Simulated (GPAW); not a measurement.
# Al K-edge XANES of La3AlC (Pm-3m), part 2 of 3

Aim: the near-edge shape at the Al K edge of La3AlC (Pm-3m), and what the core hole does to it.

GPAW 26.7.0; X-ray absorption from dipole matrix elements to empty bands, plane-wave PAW LDA.

So far. Step 2 (Ground state of the crystal): The mesh shows no gap, so the system is treated as a metal and the core electron is put at the Fermi level (neutral cell). Step 3 (Spectrum without a core hole, Al atom 4): Main maxima below 24 eV (height): 1.2 eV (0.65), 5.8 eV (2.84), 8.9 eV (1.43) and 18.4 eV (1.42). A K edge sees empty p states on the absorber.

**5. Spectrum with XCH, Al atom 4**

The holes are 7.4 Å apart. In GPAW the data set carries the hole's charge, so charge=0 means a charged cell and charge=-1 a neutral one. The excited electron is kept in the cell, where it fills the lowest empty states and screens the hole. After the field has converged, empty bands are computed with the density fixed and the dipole matrix elements are summed.

File xas.py:

```python
import numpy as np
from ase import Atoms
from ase.parallel import parprint, paropen
from gpaw import GPAW, PW, FermiDirac, Mixer, MixerDif, setup_paths
from gpaw.test import gen
setup_paths.insert(0, '.')
gen('Al', name='fch1s', xcname='LDA', corehole=(1, 0, 1), write_xml=True)
from gpaw.mpi import world
world.barrier()

atoms = Atoms('La6Al2C2',
    cell=[[5.205131, 0, 5.205131],
     [0, 5.205131, 5.205131],
     [-5.205131, 0, 5.205131]],
    scaled_positions=[[0, 0.5, 0],
     [0.5, 0.5, 0.5],
     [0.5, 0, 0],
     [0, 0, 0.5],
     [0, 0.5, 0.5],
     [0.5, 0.5, 0],
     [0, 0, 0],
     [0.5, 0, 0.5],
     [0.25, 0.5, 0.75],
     [0.75, 0.5, 0.25]],
    pbc=True)
atoms.calc = calc = GPAW(legacy_gpaw=True, mode=PW(430, force_complex_dtype=True), xc='LDA', setups={6: 'fch1s'},
    kpts={'size': (4, 4, 4), 'gamma': True}, occupations=FermiDirac(0.1),
    charge=-1, mixer=Mixer(0.1, 5, 50), maxiter=150,
    convergence={'density': 0.0001, 'eigenstates': 1e-6}, txt='scf.txt')
energy = atoms.get_potential_energy() + calc.get_reference_energy()
ef = calc.get_fermi_level()
out = dict(energy=energy, fermi=ef, forces=atoms.get_forces().tolist())
parprint(f'all-electron energy {energy:.4f} eV, Fermi level {ef:.4f} eV')
ev = np.array([[calc.get_eigenvalues(k, s) for k in range(len(calc.get_ibz_k_points()))] for s in range(calc.get_number_of_spins())])
out['homo'], out['lumo'], out['counts'] = ev[ev < ef].max(), ev[ev > ef].min(), sorted(set((ev < ef).sum((0, 2)).tolist()))
out['filled'] = (ev[:, 0] < ef).sum(1).tolist()

from ase.units import Ha
from gpaw.xas import dipole_matrix_elements
nb = int(calc.get_number_of_electrons() / 2) + 200
top, nb = nb, nb + 8 + nb // 12
nscf = calc.fixed_density(kpts={'size': (5, 5, 5), 'gamma': True}, nbands=nb,
    convergence={'bands': top, 'eigenstates': 5e-3}, maxiter=60, txt='nscf.txt')
cell = atoms.cell.array
ops = [cell.T @ U.T @ np.linalg.inv(cell.T) for U in nscf.wfs.kd.symmetry.op_scc]
E = np.arange(-6, 34, 0.1)
fwhm = np.interp(E, [4, 25], [0.9, 3.5])
Y, X, zero, highest = 0, 0, 1e9, 1e9
for spin in range(nscf.get_number_of_spins()):
    wfs = nscf.wfs
    mine = wfs.bd.get_slice()  # this rank's bands
    A = dipole_matrix_elements(wfs.setups[6])
    eps = np.zeros((wfs.kd.nibzkpts, nb))
    d = np.zeros((3, A.shape[1], wfs.kd.nibzkpts, nb), complex)
    for kpt in wfs.kpt_u:
        if kpt.s == spin and 6 in kpt.P_ani:
            eps[kpt.k, mine] = kpt.eps_n * Ha
            d[:, :, kpt.k, mine] = (kpt.weight * wfs.nspins / 2) ** 0.5 * np.inner(A, kpt.P_ani[6])
    world.sum(eps)
    world.sum(d)
    T = np.einsum('amkn,bmkn->abkn', d, d.conj()).real
    T = sum(np.einsum('ai,ijkn,bj->abkn', R, T, R) for R in ops) / len(ops)
    empty = eps > ef
    zero, highest = min(zero, eps[empty].min()), min(highest, eps[:, top - 1].min())
    lines = [(eps, T, empty)] if spin == 0 else lines + [(eps, T, empty)]
for eps, T, empty in lines:
    f = np.einsum('aakn->akn', T).reshape(3, -1)
    x = eps.ravel() - zero
    w = np.interp(x, E, fwhm) / 2.35482
    g = np.exp(-0.5 * ((E[:, None] - x) / w) ** 2) / (w * (2 * np.pi) ** 0.5)
    Y = Y + (f * empty.ravel()) @ g.T
    X = X + (f * ~empty.ravel()) @ g.T
out.update(E=E.round(2).tolist(), xas=Y.tolist(), xes=X.tolist(), zero=zero, valid=highest - zero, nk=len(eps), nb=nb)
for i in range(0, len(E), 10):
    parprint(f'{E[i]:7.2f}', *(f'{v:10.3e}' for v in Y[:, i]))
import json
with paropen('out.json', 'w') as f:
    json.dump(out, f)
```

On the command line:

```sh
$ OMP_NUM_THREADS=1 mpirun -n 4 gpaw python xas.py
```

Numbers of over 12 decimals in the logs are rounded to 6 here.

Output:

```text
Input parameters:
  charge: -1
  convergence: {density: 0.0001,
                eigenstates: 1e-06}
  kpts: {gamma: True,
         size: (4, 4, 4)}
  maxiter: 150
  mixer: {backend: pulay,
          beta: 0.1,
          method: separate,
          nmaxold: 5,
          weight: 50}
  mode: {ecut: 430.0,
         force_complex_dtype: True,
         name: pw}
  occupations: {fixmagmom: False,
                name: fermi-dirac,
                width: 0.1}
  setups: {6: fch1s}

Initialize ...

[... PAW data sets ...]

Reference energy: -1399253.146504  # eV

Spin-paired calculation

[... convergence settings ...]
Symmetries present (total): 48
  [... symmetry matrices ...]

64 k-points: 4 x 4 x 4 Monkhorst-Pack grid + [1/8,1/8,1/8]
8 k-points in the irreducible part of the Brillouin zone
       k-points in crystal coordinates                weights
   0:     0.00000000    0.00000000    0.00000000          1/64
   1:     0.25000000    0.25000000    0.00000000          8/64
   2:     0.25000000    0.25000000    0.25000000          6/64
   3:     0.50000000    0.25000000    0.00000000         12/64
   4:     0.50000000    0.25000000    0.50000000          6/64
   5:     0.50000000    0.50000000    0.00000000          4/64
   6:     0.50000000    0.50000000    0.25000000         24/64
   7:     0.50000000    0.50000000    0.50000000          3/64

Wave functions: Plane wave expansion
  Cutoff energy: 430.000 eV
  Number of coefficients (min, max): 5694, 5769
  Pulay-stress correction: 0.000000 eV/Ang^3 (de/decut=0.000000)
  Using FFTW library
  Wavefunction extrapolation:
    Improved wavefunction reuse through dual PAW basis

Occupation numbers: Fermi-Dirac:
  width: 0.1000  # eV

Eigensolver
   Davidson(niter=2)

Densities:
  Coarse grid: 36*36*36 grid
  Fine grid: 72*72*72 grid
  Total Charge: 0.000000

Density mixing:
  Method: separate
  Backend: pulay
  Linear mixing parameter: 0.1
  old densities: 5
  Width of damping distribution: 1.1
  Damping of long wavelength oscillations: 50

[... Hamiltonian set-up ...]
Number of atoms: 10
Number of atomic orbitals: 136
Number of bands in calculation: 53
Number of valence electrons: 81
Bands to converge: occupied

... initialized

Initializing position-dependent things.

Density initialized from atomic densities
Creating initial wave functions:
  53 bands from LCAO basis set

         C     La     C

         La           La

              Al
               La

       La           La

              Al

Atomic positions and initial magnetic moments

Positions:
   0 La     0.000000    2.602565    2.602565    ( 0.0000,  0.0000,  0.0000)
   1 La     0.000000    2.602565    7.807696    ( 0.0000,  0.0000,  0.0000)
   2 La     2.602565    0.000000    2.602565    ( 0.0000,  0.0000,  0.0000)
   3 La    -2.602565    0.000000    2.602565    ( 0.0000,  0.0000,  0.0000)
   4 La    -2.602565    2.602565    5.205131    ( 0.0000,  0.0000,  0.0000)
   5 La     2.602565    2.602565    5.205131    ( 0.0000,  0.0000,  0.0000)
   6 Al     0.000000    0.000000    0.000000    ( 0.0000,  0.0000,  0.0000)
   7 Al     0.000000    0.000000    5.205131    ( 0.0000,  0.0000,  0.0000)
   8 C     -2.602565    2.602565    7.807696    ( 0.0000,  0.0000,  0.0000)
   9 C      2.602565    2.602565    7.807697    ( 0.0000,  0.0000,  0.0000)

Unit cell:
           periodic     x           y           z      points  spacing
  1. axis:    yes    5.205131    0.000000    5.205131    36     0.1670
  2. axis:    yes    0.000000    5.205131    5.205131    36     0.1446
  3. axis:    yes   -5.205131    0.000000    5.205131    36     0.1670

  Lengths:   7.361167   7.361167   7.361167
  Angles:   60.000000  90.000000  60.000000

Effective grid spacing dv^(1/3) = 0.1822

iter:   1   -83.239066
iter:   2   -76.691113   +0.16  -0.82
iter:   3   -72.474673   +0.71  -0.92
iter:   4   -72.696646   -0.14  -1.28
iter:   5   -73.546610   -0.21  -1.24
iter:   6   -72.410818   -0.11  -1.27
iter:   7   -72.533183   -0.20  -1.69
iter:   8   -72.464994   -0.96  -1.83
iter:   9   -72.452819   -1.23  -1.93
iter:  10   -72.469144c  -1.21  -2.15
iter:  11   -72.439878c  -1.37  -2.24
iter:  12   -72.441459c  -1.92  -2.43
iter:  13   -72.438748c  -1.95  -2.54
iter:  14   -72.439241c  -2.45  -2.68
iter:  15   -72.440169c  -2.60  -2.90
iter:  16   -72.440966c  -2.78  -3.41
iter:  17   -72.441127c  -3.02  -3.60
iter:  18   -72.441356c  -3.19  -3.82
iter:  19   -72.441506c  -3.39  -3.84
iter:  20   -72.441616c  -3.54  -3.95
iter:  21   -72.441732c  -3.66  -3.97
iter:  22   -72.441718c  -3.85  -4.07c
iter:  23   -72.441793c  -3.99  -4.42c
iter:  24   -72.441836c  -4.11  -4.44c
iter:  25   -72.441873c  -4.15  -4.40c
iter:  26   -72.441894c  -4.35  -4.24c
iter:  27   -72.441913c  -4.53  -4.17c
iter:  28   -72.441930c  -4.61  -4.18c
[...]
iter:  36   -72.441989c  -5.56  -5.37c
iter:  37   -72.441992c  -5.73  -5.50c
iter:  38   -72.441993c  -5.85  -5.68c
iter:  39   -72.441994c  -6.01c -5.63c

Converged after 39 iterations.

Dipole moment: (0.000000, 0.000000, -0.000000) |e|*Ang

Energy contributions relative to reference atoms: (reference = -1399253.146504)

Kinetic:        +82.860199
Potential:      -67.278648
External:        +0.000000
XC:             -84.415297
Entropy (-ST):   -0.191634
Local:           -3.512431
SIC:             +0.000000
--------------------------
Free energy:    -72.537811
Extrapolated:   -72.441994

Showing only first 2 kpts
 Kpt  Band  Eigenvalues  Occupancy
  0    38      7.89309    1.91742
  0    39      8.24272    0.82617
  0    40      8.24272    0.82615
  0    41      8.24273    0.82612

  1    38      7.83572    1.95262
  1    39      7.88352    1.92468
  1    40      8.08648    1.54101
[...]
Fermi level: 8.20760

No gap
No difference between direct/indirect transitions

Forces in eV/Ang:
  0 La    0.00000   -0.00000    0.00000
  1 La    0.00000   -0.00000   -0.00000
  2 La   -0.00000   -0.00000    0.00000
  3 La   -0.00000    0.00000   -0.00000
  4 La    0.00000    0.00000    0.00000
  5 La    0.00000    0.00000    0.00000
  6 Al    0.00000   -0.00000    0.00000
  7 Al    0.00000    0.00000    0.00000
  8 C     0.00000   -0.00000    0.00000
  9 C     0.00000   -0.00000    0.00000
Scalar-relativistic atomic LDA calculation for Al (Aluminium, Z=13)
Core hole in 1s state (1s occupation: 1.0)
450 radial gridpoints.
|------------------------------------------------|
|------------------------------------------------|
[... the atom generator's iteration count ...]

Energy contributions:
-------------------------
Kinetic:     +183.893595
XC:           -14.209497
Potential:   -353.628519
-------------------------
Total:       -183.944421

state      eigenvalue         ekin         rmax
-----------------------------------------------
1s^1.0 :   -60.362648    82.057235        0.077
2s^2.0 :    -5.188665    12.296859        0.473
2p^6.0 :    -3.893101    12.072890        0.390
3s^2.0 :    -0.683483     1.740987        1.779
3p^1.0 :    -0.437761     1.323330        2.009
-----------------------------------------------
(units: Bohr and Hartree)

Generating PAW setup
Kinetic energy of the core from tauc = 179.402319
Cutoffs:
rc(s)=2.050
rc(p)=2.050
rc(d)=2.050
rc(vbar)=1.845
rc(comp)=2.050
rc(nct)=2.050

Kinetic energy of the core states: 179.088292
Charge: 1.0
Core electrons: 9.0
Valence electrons: 3.0
Pseudo-core charge: 0.169630
Shape function alpha=2.380
Pseudo-electron charge 3.431685
state    eigenvalue         norm
--------------------------------
3s(2) :    -0.683483     1.126964
*s    :     0.316517
3p(1) :    -0.437761     1.008127
*p    :     0.562239
*d    :     0.000000
--------------------------------

Diagonalizing with gridspacing h=0.050

state   all-electron     PAW
-------------------------------
3s:      -0.683483    -0.683641
3p:      -0.437761    -0.437937
*d:                   -0.137096
*f:                   -0.021062
-------------------------------
all-electron energy -1399325.5885 eV, Fermi level 8.2076 eV
[...]
31.00  4.440e-06  4.440e-06  4.440e-06
  32.00  5.296e-06  5.296e-06  5.296e-06
  33.00  6.595e-06  6.595e-06  6.595e-06
```

Run time: 1.8 min. Hardware: 4 MPI ranks of Intel Xeon Platinum 8488C (Sapphire Rapids), shared host; peak memory 0.45 GiB.

The Al K spectrum, Al atom 4, excited-electron core hole (neutral cell) (energy from the lowest empty level; intensity scaled to a mean of 1 over the first 20 eV):

| E (eV) | intensity |
| --- | --- |
| -2.0 | 0.00 |
| -0.5 | 0.01 |
| 1.0 | 0.56 |
| 2.5 | 0.65 |
| 4.0 | 1.31 |
| 5.5 | 3.06 |
| 7.0 | 0.64 |
| 8.5 | 1.10 |
| 10.0 | 0.81 |
| 11.5 | 0.57 |
| 13.0 | 0.32 |
| 14.5 | 0.54 |
| 16.0 | 1.07 |
| 17.5 | 1.30 |
| 19.0 | 1.13 |
| 20.5 | 1.02 |
| 22.0 | 0.95 |
| 23.5 | 0.84 |
| 25.0 | 0.72 |
| 26.5 | 0.61 |
| 28.0 | 0.55 |

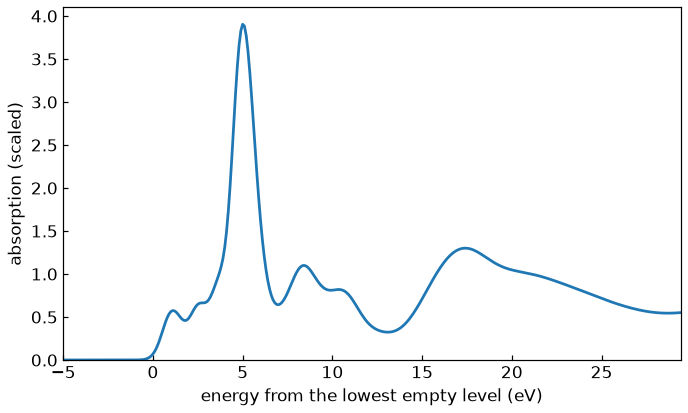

The Al K edge, Al atom 4, excited-electron core hole (neutral cell): main maxima at 5.0, 8.4 and 17.4 eV.

Main maxima below 24 eV (height): 1.1 eV (0.57), 5.0 eV (3.90), 8.4 eV (1.10) and 17.4 eV (1.30). 

The total-energy difference is 1562.67 eV. One term is added: -13.88 eV, since the hole is spin-paired here and a spin-polarised one costs that much less in the free atom (computed apart). The photon energy is then 1548.79 eV. The tabulated edge of the element is 1559 eV. The functional leaves an error in such absolute values: in the free atom LDA prices this hole 7.2 eV below PBE (computed apart), and PBE is itself good to a few eV.

**6. Spectrum with FCH, Al atom 4**

The holes are 7.4 Å apart. In GPAW the data set carries the hole's charge, so charge=0 means a charged cell and charge=-1 a neutral one. The excited electron is left out and a uniform background balances the charge. After the field has converged, empty bands are computed with the density fixed and the dipole matrix elements are summed.

Changed against the first core-hole run: core hole to FCH.

Changes to xas.py since step 5:

```diff
@@ -27,3 +27,3 @@
     kpts={'size': (4, 4, 4), 'gamma': True}, occupations=FermiDirac(0.1),
-    charge=-1, mixer=Mixer(0.1, 5, 50), maxiter=150,
+    charge=0, mixer=Mixer(0.1, 5, 50), maxiter=150,
     convergence={'density': 0.0001, 'eigenstates': 1e-6}, txt='scf.txt')
```

Output:

```text
Input parameters:
  convergence: {density: 0.0001,
                eigenstates: 1e-06}
  kpts: {gamma: True,
         size: (4, 4, 4)}
  maxiter: 150
  mixer: {backend: pulay,
          beta: 0.1,
          method: separate,
          nmaxold: 5,
          weight: 50}
  mode: {ecut: 430.0,
         force_complex_dtype: True,
         name: pw}
  occupations: {fixmagmom: False,
                name: fermi-dirac,
[...]
*p    :     0.562239
*d    :     0.000000
--------------------------------

Diagonalizing with gridspacing h=0.050

state   all-electron     PAW
-------------------------------
3s:      -0.683483    -0.683641
3p:      -0.437761    -0.437937
*d:                   -0.137096
*f:                   -0.021062
-------------------------------
all-electron energy -1399333.7082 eV, Fermi level 8.0780 eV
[...]
32.00  5.036e-06  5.036e-06  5.036e-06
  33.00  6.232e-06  6.232e-06  6.232e-06
[key lines of the parts left out:]
Converged after 41 iterations.
Dipole moment: (-0.000000, 0.000000, -0.000000) |e|*Ang
Free energy:    -80.676069
Fermi level: 8.07797
```

The job ended after 1.8 min (4 MPI ranks; peak memory 0.45 GiB).

| E (eV) | first run | this run |
| --- | --- | --- |
| -2.0 | 0.00 | 0.00 |
| -1.0 | 0.00 | 0.00 |
| 0.0 | 0.07 | 0.05 |
| 1.0 | 0.56 | 0.51 |
| 2.0 | 0.49 | 0.47 |
| 3.0 | 0.68 | 0.66 |
| 4.0 | 1.31 | 1.10 |
| 5.0 | 3.90 | 3.64 |
| 6.0 | 1.62 | 2.20 |
| 7.0 | 0.64 | 0.68 |
| 8.0 | 1.02 | 0.93 |
| 9.0 | 0.97 | 1.05 |
| 10.0 | 0.81 | 0.83 |
| 11.0 | 0.74 | 0.79 |
| 12.0 | 0.43 | 0.48 |
| 13.0 | 0.32 | 0.33 |
| 14.0 | 0.41 | 0.38 |
| 15.0 | 0.71 | 0.64 |
| 16.0 | 1.07 | 1.01 |
| 17.0 | 1.28 | 1.26 |
| 18.0 | 1.27 | 1.29 |
| 19.0 | 1.13 | 1.17 |
| 20.0 | 1.05 | 1.07 |
| 21.0 | 1.00 | 1.02 |
| 22.0 | 0.95 | 0.96 |
| 23.0 | 0.88 | 0.89 |
| 24.0 | 0.80 | 0.82 |
| 25.0 | 0.72 | 0.74 |
| 26.0 | 0.64 | 0.67 |
| 27.0 | 0.59 | 0.60 |
| 28.0 | 0.55 | 0.56 |
| 29.0 | 0.55 | 0.55 |

Against the first run the r.m.s. difference is 14 %. A shift of +0.2 eV leaves 1 %. The highest intensity below 16 eV goes from 5.0 eV (3.90) to 5.2 eV (3.88).

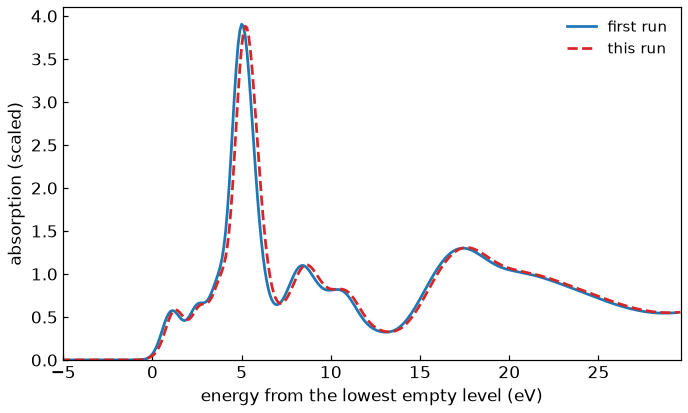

The effect of the change (core hole to FCH).

The photon energy of the zero moves by -0.02 eV.

**7. Cell without a hole, the energy reference**

The cell changes for the next run, so it gets a reference energy of its own.

File scf.py:

```python
import numpy as np
from ase import Atoms
from ase.parallel import parprint, paropen
from gpaw import GPAW, PW, FermiDirac, Mixer, MixerDif, setup_paths
from gpaw.test import gen
setup_paths.insert(0, '.')
gen('Al', name='nch1s', xcname='LDA', corehole=(1, 0, 0), write_xml=True)
from gpaw.mpi import world
world.barrier()

atoms = Atoms('La3AlC',
    cell=[[5.205131, 0, 0],
     [0, 5.205131, 0],
     [0, 0, 5.205131]],
    scaled_positions=[[0, 0.5, 0.5],
     [0.5, 0, 0.5],
     [0.5, 0.5, 0],
     [0, 0, 0],
     [0.5, 0.5, 0.5]],
    pbc=True)
atoms.calc = calc = GPAW(legacy_gpaw=True, mode=PW(430, force_complex_dtype=True), xc='LDA', setups={3: 'nch1s'},
    kpts={'size': (4, 4, 4), 'gamma': True}, occupations=FermiDirac(0.1),
    charge=0, mixer=Mixer(0.1, 5, 50), maxiter=150,
    convergence={'density': 0.0001, 'eigenstates': 1e-6}, txt='scf.txt')
energy = atoms.get_potential_energy() + calc.get_reference_energy()
ef = calc.get_fermi_level()
out = dict(energy=energy, fermi=ef, forces=atoms.get_forces().tolist())
parprint(f'all-electron energy {energy:.4f} eV, Fermi level {ef:.4f} eV')
ev = np.array([[calc.get_eigenvalues(k, s) for k in range(len(calc.get_ibz_k_points()))] for s in range(calc.get_number_of_spins())])
out['homo'], out['lumo'], out['counts'] = ev[ev < ef].max(), ev[ev > ef].min(), sorted(set((ev < ef).sum((0, 2)).tolist()))
out['filled'] = (ev[:, 0] < ef).sum(1).tolist()
import json
with paropen('out.json', 'w') as f:
    json.dump(out, f)
```

On the command line:

```sh
$ OMP_NUM_THREADS=1 mpirun -n 4 gpaw python scf.py
```

Output:

```text
Input parameters:
  convergence: {density: 0.0001,
                eigenstates: 1e-06}
  kpts: {gamma: True,
         size: (4, 4, 4)}
  maxiter: 150
  mixer: {backend: pulay,
          beta: 0.1,
          method: separate,
          nmaxold: 5,
          weight: 50}
  mode: {ecut: 430.0,
         force_complex_dtype: True,
         name: pw}
  occupations: {fixmagmom: False,
                name: fermi-dirac,
[...]
3s(2) :    -0.287726     1.053448
*s    :     0.712274
3p(1) :    -0.102289     0.999482
*p    :     0.897711
*d    :     0.000000
--------------------------------

Diagonalizing with gridspacing h=0.050

state   all-electron     PAW
-------------------------------
3s:      -0.287726    -0.287811
3p:      -0.102289    -0.102345
*d:                    0.027274
*f:                    0.064816
-------------------------------
all-electron energy -700444.1606 eV, Fermi level 8.1367 eV
[key lines of the parts left out:]
Converged after 32 iterations.
Dipole moment: (-0.000000, 0.000000, 0.000000) |e|*Ang
Free energy:    -31.134119
Fermi level: 8.13671
```

It took 10 s on 4 MPI ranks; peak memory 0.21 GiB; 41 s of CPU time.

Reference energy: -700444.161 eV with the cores included.

[end of part 2 of 3]

[Banner, clock and machine lines of the logs are left out without a mark of their own.]

[Logs are printed without paths, hosts, clocks, repeated set-up lines and the standing remarks that a program may print on its own settings, such as how far it seeks lower states.]

[Hosts, paths, dates, database ids (printed as entryN), source tags and the programs' standing remarks are cut or masked in the printed files.]

[Lists of maxima count a maximum above −3 eV only where it reaches 4 % of the highest in the window and stands out from its surroundings by 2 % of it (1.5 % where it reaches 55 %); shoulders and weaker maxima are passed over, and of the rest the first, up to two pre-edge ones and the few strongest are named.]
